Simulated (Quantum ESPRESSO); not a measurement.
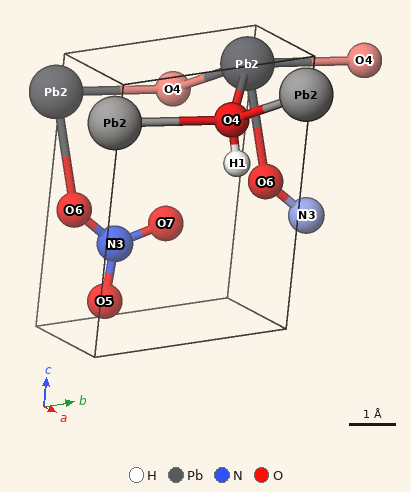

Figure 1. The structure (ball-and-stick view of the cell of the calculation, seen slightly off an axis; neighbours outside the cell are drawn fainter; atoms are numbered from 1 in the order of the input). An atom can appear more than once, as a periodic image.

# Fields calculation, with input and output: PbHNO₄

PbHNO₄ (7 atoms in the cell), computed with Kohn-Sham DFT of a periodic cell, PBE, PseudoDojo 0.4.1 SR PBE standard, no spin polarisation (Quantum ESPRESSO 7.5).

The structure was built on a prototype by a generator; it need not be a known phase.

The input
```
&CONTROL
  calculation = 'scf'
  prefix = 'pwscf'
  outdir = './tmp'
  pseudo_dir = './pseudo'
  tprnfor = .true.
  tstress = .true.
  disk_io = 'low'
/
&SYSTEM
  ibrav = 0
  celldm(1) = 8
  nat = 7
  ntyp = 4
  ecutwfc = 84
  nbnd = 31
  occupations = 'smearing'
  smearing = 'fd'
  degauss = 0.00367493
/
&ELECTRONS
  conv_thr = 1.4d-09
  electron_maxstep = 120
  mixing_beta = 0.5
/
ATOMIC_SPECIES
H      1.0080 H.upf
Pb   207.2000 Pb.upf
N     14.0070 N.upf
O     15.9990 O.upf
CELL_PARAMETERS alat
  0.9930676135944   0.0000000000000   0.0000000000000
  0.4775621375848   0.9069551562529   0.0000000000000
  0.4835006019314   0.3021199641745   1.4837468126418
ATOMIC_POSITIONS crystal
H      0.8914500000    0.6820200000    0.6279600000
Pb     0.1442600000    0.9287200000    0.8835200000
N      0.2567000000    0.2886100000    0.3017100000
O      0.8310800000    0.6505600000    0.7840500000
O      0.3869400000    0.2238000000    0.1129500000
O      0.3110400000    0.0357600000    0.4585600000
O      0.0772600000    0.6063300000    0.3227500000
K_POINTS automatic
7 7 5 0 0 0
```

File pp_density.in
```
&INPUTPP
  prefix = 'pwscf'
  outdir = './tmp'
  filplot = 'density.dat'
  plot_num = 0
/
&PLOT
  nfile = 1
  filepp(1) = 'density.dat'
  iflag = 3
  output_format = 6
  fileout = 'density.cube'
/
```

File pp_potential.in
```
&INPUTPP
  prefix = 'pwscf'
  outdir = './tmp'
  filplot = 'potential.dat'
  plot_num = 11
/
&PLOT
  nfile = 1
  filepp(1) = 'potential.dat'
  iflag = 3
  output_format = 6
  fileout = 'potential.cube'
/
```

File pp_elf.in
```
&INPUTPP
  prefix = 'pwscf'
  outdir = './tmp'
  filplot = 'elf.dat'
  plot_num = 8
/
&PLOT
  nfile = 1
  filepp(1) = 'elf.dat'
  iflag = 3
  output_format = 6
  fileout = 'elf.cube'
/
```

File pp_potential_ks.in
```
&INPUTPP
  prefix = 'pwscf'
  outdir = './tmp'
  filplot = 'potential_ks.dat'
  plot_num = 1
/
&PLOT
  nfile = 1
  filepp(1) = 'potential_ks.dat'
  iflag = 3
  output_format = 6
  fileout = 'potential_ks.cube'
/
```

Run on 4 threads of Arm Neoverse V2, 24 GiB of memory available, shared host.

Run as:
```bash
OMP_NUM_THREADS=1 mpirun -n 4 pw.x -nk 4 -in pw.in > pw.out
OMP_NUM_THREADS=1 mpirun -n 1 pp.x -in pp_density.in > pp_density.out
OMP_NUM_THREADS=1 mpirun -n 1 pp.x -in pp_potential.in > pp_potential.out
OMP_NUM_THREADS=1 mpirun -n 1 pp.x -in pp_elf.in > pp_elf.out
OMP_NUM_THREADS=1 mpirun -n 1 pp.x -in pp_potential_ks.in > pp_potential_ks.out
```

Output
```
This program is part of the open-source Quantum ESPRESSO suite
     for quantum simulation of materials; please cite
         "P. Giannozzi et al., J. Phys.:Condens. Matter 21 395502 (2009);
         "P. Giannozzi et al., J. Phys.:Condens. Matter 29 465901 (2017);
         "P. Giannozzi et al., J. Chem. Phys. 152 154105 (2020);
          URL
     in publications or presentations arising from this work. More details at

     K-points division:     npool     =       4
     Subspace diagonalization in iterative solution of the eigenvalue problem:
     a serial algorithm will be used

     G-vector sticks info
     --------------------
     sticks:   dense  smooth     PW     G-vecs:    dense   smooth      PW
     Sum        1545    1545    445                71171    71171   11003

     Using Slab Decomposition

     bravais-lattice index     =            0
     lattice parameter (alat)  =       8.0000  a.u.
     unit-cell volume          =     684.2178 (a.u.)^3
     number of atoms/cell      =            7
     number of atomic types    =            4
     number of electrons       =        44.00
     number of Kohn-Sham states=           31
     kinetic-energy cutoff     =      84.0000  Ry
     charge density cutoff     =     336.0000  Ry
     scf convergence threshold =      1.4E-09
     mixing beta               =       0.5000
     number of iterations used =            8  plain     mixing
     Exchange-correlation= PBE
                           (   1   4   3   4   0   0   0)

     celldm(1)=   8.000000  celldm(2)=   0.000000  celldm(3)=   0.000000
     celldm(4)=   0.000000  celldm(5)=   0.000000  celldm(6)=   0.000000

     crystal axes: (cart. coord. in units of alat)
               a(1) = (   0.993068   0.000000   0.000000 )
               a(2) = (   0.477562   0.906955   0.000000 )
               a(3) = (   0.483501   0.302120   1.483747 )

     reciprocal axes: (cart. coord. in units 2 pi/alat)
               b(1) = (  1.006981 -0.530231 -0.220174 )
               b(2) = (  0.000000  1.102590 -0.224509 )
               b(3) = (  0.000000  0.000000  0.673969 )

     PseudoPot. # 1 for H  read from file:
     H.upf
     Pseudo is Norm-conserving, Zval =  1.0
     Generated using ONCVPSP code by D. R. Hamann
     Using radial grid of 1166 points,  3 beta functions with:
                l(1) =   0
                l(2) =   0
                l(3) =   1

     PseudoPot. # 2 for Pb read from file:
     Pb.upf
     Pseudo is Norm-conserving + core correction, Zval = 14.0
     Generated using ONCVPSP code by D. R. Hamann
     Using radial grid of 1678 points,  6 beta functions with:
                l(1) =   0
                l(2) =   0
                l(3) =   1
                l(4) =   1
                l(5) =   2
                l(6) =   2

     PseudoPot. # 3 for N  read from file:
     N.upf
     Pseudo is Norm-conserving + core correction, Zval =  5.0
     Generated using ONCVPSP code by D. R. Hamann
     Using radial grid of 1058 points,  4 beta functions with:
                l(1) =   0
                l(2) =   0
                l(3) =   1
                l(4) =   1

     PseudoPot. # 4 for O  read from file:
     O.upf
     Pseudo is Norm-conserving + core correction, Zval =  6.0
     Generated using ONCVPSP code by D. R. Hamann
     Using radial grid of  936 points,  5 beta functions with:
                l(1) =   0
                l(2) =   0
                l(3) =   1
                l(4) =   1
                l(5) =   2

     atomic species   valence    mass     pseudopotential
     H                 1.00     1.00800     H ( 1.00)
     Pb               14.00   207.20000     Pb( 1.00)
     N                 5.00    14.00700     N ( 1.00)
     O                 6.00    15.99900     O ( 1.00)

     No symmetry found

   Cartesian axes

     site n.     atom                  positions (alat units)
         1        H      tau(   1) = (   1.5145961   0.8082808   0.9317336  )
         2        Pb     tau(   2) = (   1.0139639   1.1092364   1.3109200  )
         3        N      tau(   3) = (   0.5386266   0.3529089   0.4476613  )
         4        O      tau(   4) = (   1.5150901   0.8269059   1.1633317  )
         5        O      tau(   5) = (   0.5457474   0.2371010   0.1675892  )
         6        O      tau(   6) = (   0.5476754   0.1709728   0.6803869  )
         7        O      tau(   7) = (   0.5223345   0.6474233   0.4788793  )

     number of k points=   123  Fermi-Dirac smearing, width (Ry)=  0.0037

     Number of k-points >= 100: set verbosity='high' to print them.

     Dense  grid:    71171 G-vectors     FFT dimensions: (  48,  48,  75)

     Initial potential from superposition of free atoms

     starting charge      43.9978, renormalised to      44.0000
     Starting wfcs are   30 randomized atomic wfcs +    1 random wfcs

     Self-consistent Calculation

     iteration #  1     ecut=    84.00 Ry     beta= 0.50
     Davidson diagonalization with overlap
     ethr =  1.00E-02,  avg # of iterations =  6.0

     total energy              =    -294.29557242 Ry
     estimated scf accuracy    <       1.28288770 Ry

     iteration #  2     ecut=    84.00 Ry     beta= 0.50
     Davidson diagonalization with overlap
     ethr =  2.92E-03,  avg # of iterations =  2.0

     total energy              =    -294.60006829 Ry
     estimated scf accuracy    <       0.58449190 Ry

     iteration #  3     ecut=    84.00 Ry     beta= 0.50
     Davidson diagonalization with overlap
     ethr =  1.33E-03,  avg # of iterations =  2.0

     total energy              =    -294.71446772 Ry
     estimated scf accuracy    <       0.04763968 Ry

     iteration #  4     ecut=    84.00 Ry     beta= 0.50
     Davidson diagonalization with overlap
     ethr =  1.08E-04,  avg # of iterations =  4.1

     total energy              =    -294.72127785 Ry
     estimated scf accuracy    <       0.00749620 Ry

     iteration #  5     ecut=    84.00 Ry     beta= 0.50
     Davidson diagonalization with overlap
     ethr =  1.70E-05,  avg # of iterations =  5.0

     total energy              =    -294.72184524 Ry
     estimated scf accuracy    <       0.00199149 Ry

     iteration #  6     ecut=    84.00 Ry     beta= 0.50
     Davidson diagonalization with overlap
     ethr =  4.53E-06,  avg # of iterations =  3.2

     total energy              =    -294.72225774 Ry
     estimated scf accuracy    <       0.00040217 Ry

     iteration #  7     ecut=    84.00 Ry     beta= 0.50
     Davidson diagonalization with overlap
     ethr =  9.14E-07,  avg # of iterations =  2.1

     total energy              =    -294.72231373 Ry
     estimated scf accuracy    <       0.00001804 Ry

     iteration #  8     ecut=    84.00 Ry     beta= 0.50
     Davidson diagonalization with overlap
     ethr =  4.10E-08,  avg # of iterations =  2.0

     total energy              =    -294.72231825 Ry
     estimated scf accuracy    <       0.00000631 Ry

     iteration #  9     ecut=    84.00 Ry     beta= 0.50
     Davidson diagonalization with overlap
     ethr =  1.43E-08,  avg # of iterations =  2.0

     total energy              =    -294.72231907 Ry
     estimated scf accuracy    <       0.00000135 Ry

     iteration # 10     ecut=    84.00 Ry     beta= 0.50
     Davidson diagonalization with overlap
     ethr =  3.06E-09,  avg # of iterations =  2.0

     total energy              =    -294.72231935 Ry
     estimated scf accuracy    <       0.00000007 Ry

     iteration # 11     ecut=    84.00 Ry     beta= 0.50
     Davidson diagonalization with overlap
     ethr =  1.60E-10,  avg # of iterations =  3.1

     total energy              =    -294.72231937 Ry
     estimated scf accuracy    <          5.0E-09 Ry

     iteration # 12     ecut=    84.00 Ry     beta= 0.50
     Davidson diagonalization with overlap
     ethr =  1.14E-11,  avg # of iterations =  3.1

     End of self-consistent calculation

     Number of k-points >= 100: set verbosity='high' to print the bands.

     the Fermi energy is     5.0390 ev

!    total energy              =    -294.72231937 Ry
     estimated scf accuracy    <          5.5E-10 Ry
     smearing contrib. (-TS)   =      -0.00000000 Ry
     internal energy E=F+TS    =    -294.72231937 Ry

     The total energy is F=E-TS. E is the sum of the following terms:
     one-electron contribution =    -135.25285122 Ry
     hartree contribution      =      90.75855379 Ry
     xc contribution           =     -79.92882176 Ry
     ewald contribution        =    -170.29920018 Ry

     convergence has been achieved in  12 iterations

     Forces acting on atoms (cartesian axes, Ry/au):

     atom    1 type  1   force =    -0.00000167    0.00046414    0.00633405
     atom    2 type  2   force =     0.00011855    0.00063879    0.00048481
     atom    3 type  3   force =    -0.00004702   -0.00056453    0.00028245
     atom    4 type  4   force =    -0.00012619   -0.00103803   -0.00679590
     atom    5 type  4   force =     0.00003868   -0.00027024   -0.00112983
     atom    6 type  4   force =     0.00005043   -0.00039998    0.00067305
     atom    7 type  4   force =    -0.00003278    0.00116984    0.00015137

     Total force =     0.009593     Total SCF correction =     0.000027

     Computing stress (Cartesian axis) and pressure

          total   stress  (Ry/bohr**3)                   (kbar)     P=       -0.92
  -0.00000087   0.00000243   0.00000077           -0.13        0.36        0.11
   0.00000243  -0.00000129  -0.00000154            0.36       -0.19       -0.23
   0.00000077  -0.00000154  -0.00001653            0.11       -0.23       -2.43

=------------------------------------------------------------------------------=
   JOB DONE.
=------------------------------------------------------------------------------=
```

File pp_potential.out
```
This program is part of the open-source Quantum ESPRESSO suite
     for quantum simulation of materials; please cite
         "P. Giannozzi et al., J. Phys.:Condens. Matter 21 395502 (2009);
         "P. Giannozzi et al., J. Phys.:Condens. Matter 29 465901 (2017);
         "P. Giannozzi et al., J. Chem. Phys. 152 154105 (2020);
          URL
     in publications or presentations arising from this work. More details at

     ./tmp/pwscf.save/

     IMPORTANT: XC functional enforced from input :
     Exchange-correlation= PBE
                           (   1   4   3   4   0   0   0)
     Any further DFT definition will be discarded
     Please, verify this is what you really want

     G-vector sticks info
     --------------------
     sticks:   dense  smooth     PW     G-vecs:    dense   smooth      PW
     Sum        1545    1545    445                71171    71171   11003

     Using Slab Decomposition

     Calling punch_plot, plot_num =  11
     Writing data to file  potential.dat
     Reading data from file  potential.dat

     Writing data to be plotted to file potential.cube
     Plot Type: 3D                     Output format: Gaussian cube

=------------------------------------------------------------------------------=
   JOB DONE.
=------------------------------------------------------------------------------=
```

File pp_elf.out
```
This program is part of the open-source Quantum ESPRESSO suite
     for quantum simulation of materials; please cite
         "P. Giannozzi et al., J. Phys.:Condens. Matter 21 395502 (2009);
         "P. Giannozzi et al., J. Phys.:Condens. Matter 29 465901 (2017);
         "P. Giannozzi et al., J. Chem. Phys. 152 154105 (2020);
          URL
     in publications or presentations arising from this work. More details at

     ./tmp/pwscf.save/

     IMPORTANT: XC functional enforced from input :
     Exchange-correlation= PBE
                           (   1   4   3   4   0   0   0)
     Any further DFT definition will be discarded
     Please, verify this is what you really want

     G-vector sticks info
     --------------------
     sticks:   dense  smooth     PW     G-vecs:    dense   smooth      PW
     Sum        1545    1545    445                71171    71171   11003

     Using Slab Decomposition

     Calling punch_plot, plot_num =   8
     Message from routine do_elf_kin:
     elf/kin + US not fully implemented
     Writing data to file  elf.dat
     Reading data from file  elf.dat

     Writing data to be plotted to file elf.cube
     Plot Type: 3D                     Output format: Gaussian cube

=------------------------------------------------------------------------------=
   JOB DONE.
=------------------------------------------------------------------------------=
```

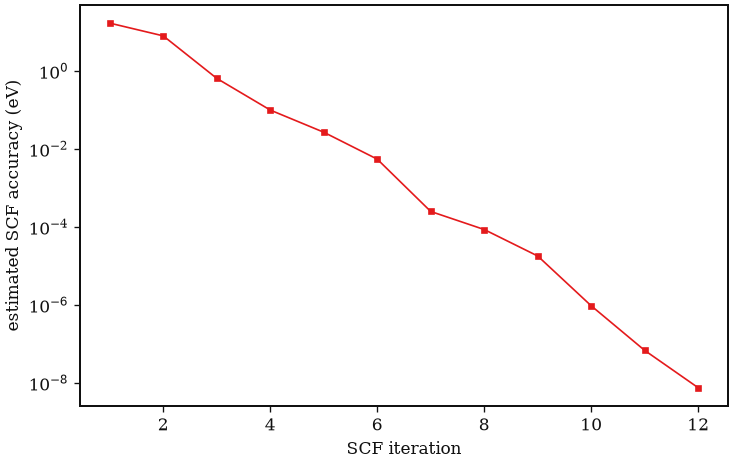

Figure 2. Convergence of the self-consistent field: estimated SCF accuracy against the iteration. The field takes 12 iterations in all.

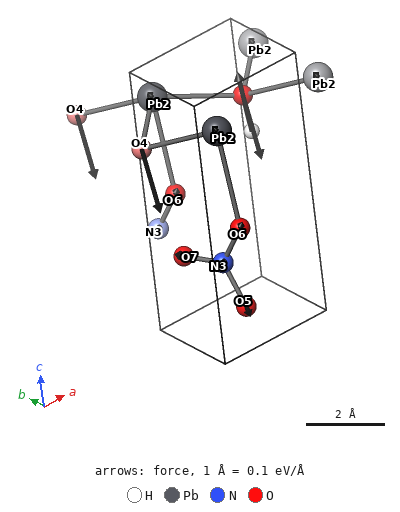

Figure 3. Forces on the atoms as black arrows (ball-and-stick view of the cell of the calculation, seen slightly off an axis; neighbours outside the cell are drawn fainter; atoms are numbered from 1 in the order of the input). The largest act on O4 (0.18 eV/Å); H1 (0.16 eV/Å). The geometry is not a stationary point of this energy.

Summary

| quantity | value |
| --- | --- |
| outcome | converged |
| space group (tolerance 0.01 Å) | P1 (1) |
| electrons treated | 44 |
| free energy | −4009.9014 eV |
| Fermi energy | 5.039 eV |
| gap on the k-point mesh | 2.79 eV |
| pressure | −0.09 GPa |
| largest force (length of the vector) | 0.177 eV/Å |
| wall time | 2.8 min (CPU time 10 min) |
| peak memory | 1 GiB |

Notes

Spin–orbit coupling is left out, which matters for Pb.
